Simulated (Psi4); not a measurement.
Geometry relaxation of SiH$_{2}$OF (part 1 of 2)

System: SiH$_{2}$OF, multiplicity 2.
Method: BP86/cc-pVDZ, UKS (Psi4 1.11).

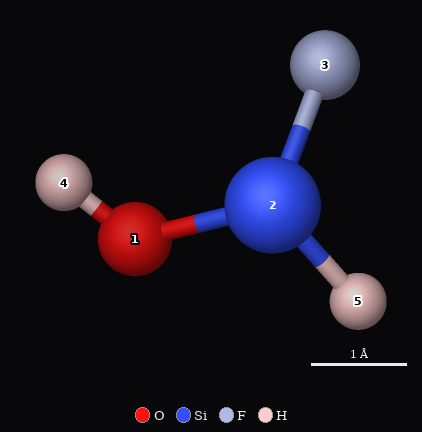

Fig. 1: The structure as given in the input (ball-and-stick view, seen on its broad side; atoms are numbered from 1 in the order of the input).

### Summary

```csv
quantity,value
outcome,converged
total energy,−465.827384 hartree
basis functions,56
⟨S²⟩,0.751
dipole moment,1.52 D
hardware,"1 thread of Intel Xeon (Sapphire Rapids), 32 GiB of memory available, shared host"
wall time,2 min
peak memory,0.81 GiB
```

### The input (run_ase.py)
```python
import numpy as np
from ase.calculators.psi4 import Psi4
from ase.io import read
from ase.optimize import BFGS

atoms = read('fh2osi.sdf')
calc = Psi4(atoms=atoms, method='bp86', basis='cc-pVDZ', memory='1600MB', num_threads=1, charge=0, multiplicity=2, label='fh2osi', reference='uks')
atoms.calc = calc

opt = BFGS(atoms)
done = opt.run(fmax=0.01, steps=60)
print('converged:', done)
for s, p in zip(atoms.symbols, atoms.positions):
    print(f'{s:2s} {p[0]:12.6f} {p[1]:12.6f} {p[2]:12.6f}')
```

### File fh2osi.sdf
```

     RDKit          3D

  5  4  0  0  0  0  0  0  0  0999 V2000
   -0.6218   -0.9072   -0.2876 O   0  0  0  0  0  0  0  0  0  0  0  0
    0.3459    0.1828    0.5658 Si  0  0  0  0  0  3  0  0  0  0  0  0
    0.2648    1.6606   -0.2635 F   0  0  0  0  0  0  0  0  0  0  0  0
   -1.5606   -0.7364   -0.3899 H   0  0  0  0  0  0  0  0  0  0  0  0
    1.6730   -0.3230    0.3830 H   0  0  0  0  0  0  0  0  0  0  0  0
  2  1  1  0
  3  2  1  0
  4  1  1  0
  5  2  1  0
M  RAD  1   2   2
M  END
$$$$
```

Launch command:
```bash
python run_ase.py
```

### The program's output
```
gradient() will perform analytic gradient computation.

   => Loading Basis Set <=

    Name: CC-PVDZ
    Role: ORBITAL
    Keyword: BASIS

         ---------------------------------------------------------
                                   SCF
                              UKS Reference
                        1 Threads,   1525 MiB Core
         ---------------------------------------------------------

  ==> Geometry <==

    Molecular point group: c1
    Full point group: C1

    Geometry (in Angstrom), charge = 0, multiplicity = 2:

       Center              X                  Y                   Z               Mass
    ------------   -----------------  -----------------  -----------------  -----------------
         O           -0.685921815295    -1.269669513412    -0.391175404933    15.994914619570
         SI           0.247203843824    -0.128795758333     0.450200433758    27.976926534650
         F            0.212438691425     1.350729734554    -0.328591213100    18.998403162730
         H           -1.641074618054    -1.063398041300    -0.435618525605     1.007825032230
         H            1.660186255423    -0.673156493498     0.340662642709     1.007825032230

  Running in c1 symmetry.

  Rotational constants: A =      0.87586  B =      0.23634  C =      0.19474 [cm^-1]
  Rotational constants: A =  26257.51372  B =   7085.31942  C =   5838.24022 [MHz]
  Nuclear repulsion =  106.233515545576239

  Charge       = 0
  Multiplicity = 2
  Electrons    = 33
  Nalpha       = 17
  Nbeta        = 16

  ==> Algorithm <==

  SCF Algorithm Type is DF.
  DIIS enabled.
  MOM disabled.
  Fractional occupation disabled.
  Guess Type is SAD.
  Energy threshold   = 1.00e-08
  Density threshold  = 1.00e-08
  Integral threshold = 1.00e-12

  ==> Primary Basis <==

  Basis Set: CC-PVDZ
    Blend: CC-PVDZ
    Number of shells: 26
    Number of basis functions: 56
    Number of Cartesian functions: 59
    Spherical Harmonics?: true
    Max angular momentum: 2

  ==> DFT Potential <==

   => LibXC <=

    Version 7.1.2

   => Composite Functional: BP86 <=

    BP86 GGA Exchange-Correlation Functional

    Deriv               =              1
    GGA                 =           TRUE
    Meta                =          FALSE

    Exchange Hybrid     =          FALSE
    MP2 Hybrid          =          FALSE

   => Exchange Functionals <=

    1.0000     XC_GGA_X_B88

   => Correlation Functionals <=

    1.0000     XC_GGA_C_P86

   => LibXC Density Thresholds  <==

    XC_GGA_C_P86:  1.00E-15
    XC_GGA_X_B88:  1.00E-15

   => Molecular Quadrature <=

    Radial Scheme          =       TREUTLER
    Pruning Scheme         =           NONE
    Nuclear Scheme         =       TREUTLER

    Blocking Scheme        =         OCTREE
    BS radius alpha        =              1
    Pruning alpha          =              1
    Radial Points          =             75
    Spherical Points       =            302
    Total Points           =         109041
    Total Blocks           =            863
    Max Points             =            255
    Max Functions          =             56
    Weights Tolerance      =       1.00E-15

   => Loading Basis Set <=

    Name: (CC-PVDZ AUX)
    Role: JKFIT
    Keyword: DF_BASIS_SCF

  ==> Integral Setup <==

  DFHelper Memory: AOs need 0.008 GiB; user supplied 0.967 GiB.
  SCF_SUBTYPE=INCORE selected. In-core MEM_DF algorithm will be used.
  Using in-core AOs.

  ==> MemDFJK: Density-Fitted J/K Matrices <==

    J tasked:                   Yes
    K tasked:                    No
    wK tasked:                   No
    Memory [MiB]:               990
    Algorithm:                 Core
    Schwarz Cutoff:           1E-12
    Mask sparsity (%):       0.0000
    Fitting Condition:        1E-10

   => Auxiliary Basis Set <=

  Basis Set: (CC-PVDZ AUX)
    Blend: CC-PVDZ-JKFIT
    Number of shells: 102
    Number of basis functions: 298
    Number of Cartesian functions: 342
    Spherical Harmonics?: true
    Max angular momentum: 3

  Cached 100.0% of DFT collocation blocks in 0.150 [GiB].

  Minimum eigenvalue in the overlap matrix is 2.8941016306E-02.
  Reciprocal condition number of the overlap matrix is 7.8892976340E-03.
    Using symmetric orthogonalization.

  ==> Pre-Iterations <==

  SCF Guess: Superposition of Atomic Densities via on-the-fly atomic UHF (no occupation information).

   -------------------------
    Irrep   Nso     Nmo
   -------------------------
     A         56      56
   -------------------------
    Total      56      56
   -------------------------

  ==> Iterations <==

                           Total Energy        Delta E     RMS |[F,P]|

   @DF-UKS iter SAD:  -465.34594911782534   -4.65346e+02   0.00000e+00
   @DF-UKS iter   1:  -465.61759488975861   -2.71646e-01   1.34215e-02 DIIS/ADIIS
   @DF-UKS iter   2:  -464.19874319865471    1.41885e+00   3.28035e-02 DIIS/ADIIS
   @DF-UKS iter   3:  -465.79356835152026   -1.59483e+00   5.24203e-03 DIIS/ADIIS
   @DF-UKS iter   4:  -465.81121141410557   -1.76431e-02   3.85598e-03 DIIS/ADIIS
   @DF-UKS iter   5:  -465.82678821037928   -1.55768e-02   5.72358e-04 DIIS/ADIIS
   @DF-UKS iter   6:  -465.82736189023387   -5.73680e-04   1.17747e-04 DIIS/ADIIS
   @DF-UKS iter   7:  -465.82738299679602   -2.11066e-05   1.59045e-05 DIIS
   @DF-UKS iter   8:  -465.82738358099027   -5.84194e-07   4.50199e-06 DIIS
   @DF-UKS iter   9:  -465.82738362925795   -4.82677e-08   1.24203e-06 DIIS
   @DF-UKS iter  10:  -465.82738363193971   -2.68176e-09   3.41121e-07 DIIS
   @DF-UKS iter  11:  -465.82738363213974   -2.00032e-10   5.29137e-08 DIIS
   @DF-UKS iter  12:  -465.82738363214696   -7.21911e-12   1.70301e-08 DIIS
   @DF-UKS iter  13:  -465.82738363214719   -2.27374e-13   3.68135e-09 DIIS
  Energy and wave function converged.

  ==> Post-Iterations <==

   Electrons on quadrature grid:
      Nalpha   =   16.9999919429 ; deviation = -8.057e-06
      Nbeta    =   15.9999913657 ; deviation = -8.634e-06
      Ntotal   =   32.9999833087 ; deviation = -1.669e-05

   @Spin Contamination Metric:   1.461584029E-03
   @S^2 Expected:                7.500000000E-01
   @S^2 Observed:                7.514615840E-01
   @S   Expected:                5.000000000E-01
   @S   Observed:                5.000000000E-01

    Orbital Energies [Eh]
    ---------------------

    Alpha Occupied:

       1A    -65.543715     2A    -24.283993     3A    -18.812867
       4A     -5.126169     5A     -3.539304     6A     -3.538981
       7A     -3.536197     8A     -1.066933     9A     -0.930054
      10A     -0.517945    11A     -0.440137    12A     -0.379448
      13A     -0.363737    14A     -0.354542    15A     -0.325238
      16A     -0.297506    17A     -0.190584

    Alpha Virtual:

      18A     -0.007864    19A      0.002519    20A      0.053986
      21A      0.081658    22A      0.230259    23A      0.250309
      24A      0.303715    25A      0.310549    26A      0.320887
      27A      0.342973    28A      0.402995    29A      0.449859
      30A      0.552344    31A      0.643520    32A      0.718083
      33A      0.905302    34A      0.940223    35A      1.043712
      36A      1.163814    37A      1.170671    38A      1.195887
      39A      1.261759    40A      1.338261    41A      1.400294
      42A      1.415105    43A      1.749318    44A      1.816031
      45A      1.986518    46A      2.120505    47A      2.560633
      48A      2.710326    49A      2.783597    50A      2.887466
      51A      3.468123    52A      3.476168    53A      3.490987
      54A      3.511219    55A      3.527936    56A      3.696076

    Beta Occupied:

       1A    -65.541439     2A    -24.281696     3A    -18.810024
       4A     -5.123263     5A     -3.537132     6A     -3.534611
       7A     -3.532220     8A     -1.062404     9A     -0.924361
      10A     -0.511353    11A     -0.433437    12A     -0.373105
      13A     -0.354532    14A     -0.343553    15A     -0.317397
      16A     -0.292724

    Beta Virtual:

      17A     -0.130819    18A      0.004172    19A      0.018924
      20A      0.073582    21A      0.088888    22A      0.239131
      23A      0.282824    24A      0.311509    25A      0.328543
      26A      0.342526    27A      0.367772    28A      0.431872
      29A      0.478949    30A      0.556850    31A      0.656320
      32A      0.736952    33A      0.911505    34A      0.948114
      35A      1.048162    36A      1.167802    37A      1.176818
      38A      1.200850    39A      1.264443    40A      1.345098
      41A      1.414886    42A      1.430961    43A      1.753889
      44A      1.834275    45A      1.989160    46A      2.125459
      47A      2.569177    48A      2.718433    49A      2.787662
      50A      2.893825    51A      3.472263    52A      3.480545
      53A      3.493634    54A      3.517840    55A      3.531638
      56A      3.701438

    Final Occupation by Irrep:
              A
    DOCC [    16 ]
    SOCC [     1 ]
    NA   [    17 ]
    NB   [    16 ]

  @DF-UKS Final Energy:  -465.82738363214719

   => Energetics <=

    Nuclear Repulsion Energy =            106.2335155455762390
    One-Electron Energy =                -856.8460289669611711
    Two-Electron Energy =                 325.5367569415068374
    DFT Exchange-Correlation Energy =     -40.7516271522690658
    Empirical Dispersion Energy =           0.0000000000000000
    VV10 Nonlocal Energy =                  0.0000000000000000
    Total Energy =                       -465.8273836321471890

  UHF NO Occupations:
  HONO-2 :   15  A 1.9999065
  HONO-1 :   16  A 1.9994751
  HONO-0 :   17  A 1.0000000
  LUNO+0 :   18  A 0.0005249
  LUNO+1 :   19  A 0.0000935
  LUNO+2 :   20  A 0.0000651
  LUNO+3 :   21  A 0.0000265

Computation Completed

Properties will be evaluated at   0.000000,   0.000000,   0.000000 [a0]

Properties computed using the SCF density matrix

 Multipole Moments:

 ------------------------------------------------------------------------------------
     Multipole            Electronic (a.u.)      Nuclear  (a.u.)        Total (a.u.)
 ------------------------------------------------------------------------------------

 L = 1.  Multiply by 2.5417464519 to convert [e a0] to [Debye]
 Dipole X            :         -0.2981101           -0.1803949           -0.4785050
 Dipole Y            :          2.6800189           -2.9110922           -0.2310733
 Dipole Z            :          0.0447314            0.2288950            0.2736264
 Magnitude           :                                                    0.5976899

 ------------------------------------------------------------------------------------

	total time  =          3 seconds =       0.05 minutes

         ------------------------------------------------------------
                                   SCF GRAD
         ------------------------------------------------------------

  ==> Geometry <==

    Molecular point group: c1
    Full point group: C1

    Geometry (in Angstrom), charge = 0, multiplicity = 2:

       Center              X                  Y                   Z               Mass
    ------------   -----------------  -----------------  -----------------  -----------------
         O           -0.685921815295    -1.269669513412    -0.391175404933    15.994914619570
         SI           0.247203843824    -0.128795758333     0.450200433758    27.976926534650
         F            0.212438691425     1.350729734554    -0.328591213100    18.998403162730
         H           -1.641074618054    -1.063398041300    -0.435618525605     1.007825032230
         H            1.660186255423    -0.673156493498     0.340662642709     1.007825032230

  Nuclear repulsion =  106.233515545576239

  ==> Basis Set <==

  Basis Set: CC-PVDZ
    Blend: CC-PVDZ
    Number of shells: 26
    Number of basis functions: 56
    Number of Cartesian functions: 59
    Spherical Harmonics?: true
    Max angular momentum: 2

  ==> DFJKGrad: Density-Fitted SCF Gradients <==

    Gradient:                    1
    J tasked:                  Yes
    K tasked:                   No
    wK tasked:                  No
    Integrals threads:           1
    Memory [MiB]:             1144
    Schwarz Cutoff:          1E-12
    Fitting Condition:       1E-10

   => Auxiliary Basis Set <=

  Basis Set: (CC-PVDZ AUX)
    Blend: CC-PVDZ-JKFIT
    Number of shells: 102
    Number of basis functions: 298
    Number of Cartesian functions: 342
    Spherical Harmonics?: true
    Max angular momentum: 3

  ==> DFT Potential <==

   => LibXC <=

    Version 7.1.2

   => Composite Functional: BP86 <=

    BP86 GGA Exchange-Correlation Functional

    Deriv               =              1
    GGA                 =           TRUE
    Meta                =          FALSE

    Exchange Hybrid     =          FALSE
    MP2 Hybrid          =          FALSE

   => Exchange Functionals <=

    1.0000     XC_GGA_X_B88

   => Correlation Functionals <=

    1.0000     XC_GGA_C_P86

   => LibXC Density Thresholds  <==

    XC_GGA_C_P86:  1.00E-15
    XC_GGA_X_B88:  1.00E-15

   => Molecular Quadrature <=

    Radial Scheme          =       TREUTLER
    Pruning Scheme         =           NONE
    Nuclear Scheme         =       TREUTLER

    Blocking Scheme        =         OCTREE
    BS radius alpha        =              1
    Pruning alpha          =              1
    Radial Points          =             75
    Spherical Points       =            302
    Total Points           =         109041
    Total Blocks           =            863
    Max Points             =            255
    Max Functions          =             56
    Weights Tolerance      =       1.00E-15

  -Total Gradient:
     Atom            X                  Y                   Z
    ------   -----------------  -----------------  -----------------
       1        0.000009520054    -0.000054234521    -0.000035680466
       2       -0.000052219973    -0.000013626632     0.000013199070
       3       -0.000026465817     0.000016818757     0.000041821830
       4        0.000024262244    -0.000089024823     0.000127438601
       5       -0.000103997223    -0.000086916264     0.000013019371

	total time  =          1 seconds =       0.02 minutes
```

### Standard output
```
Step     Time          Energy          fmax
BFGS:    0 00:55:25   -12675.708146        2.083105
BFGS:    1 00:55:30   -12675.781654        0.690235
BFGS:    2 00:55:35   -12675.796476        0.392294
BFGS:    3 00:55:40   -12675.800793        0.232667
BFGS:    4 00:55:44   -12675.804785        0.261837
BFGS:    5 00:55:49   -12675.806709        0.212862
BFGS:    6 00:55:53   -12675.808025        0.086152
BFGS:    7 00:55:57   -12675.808289        0.035586
BFGS:    8 00:56:01   -12675.808357        0.030389
BFGS:    9 00:56:05   -12675.808428        0.033813
BFGS:   10 00:56:09   -12675.808572        0.043929
BFGS:   11 00:56:14   -12675.808737        0.049878
BFGS:   12 00:56:18   -12675.808831        0.030788
BFGS:   13 00:56:22   -12675.808848        0.012010
BFGS:   14 00:56:26   -12675.808850        0.010070
BFGS:   15 00:56:31   -12675.808850        0.013003
BFGS:   16 00:56:37   -12675.808850        0.018636
BFGS:   17 00:56:41   -12675.808845        0.023683
BFGS:   18 00:56:45   -12675.808836        0.021827
BFGS:   19 00:56:49   -12675.808826        0.015551
BFGS:   20 00:56:53   -12675.808821        0.016142
BFGS:   21 00:56:58   -12675.808816        0.021055
```
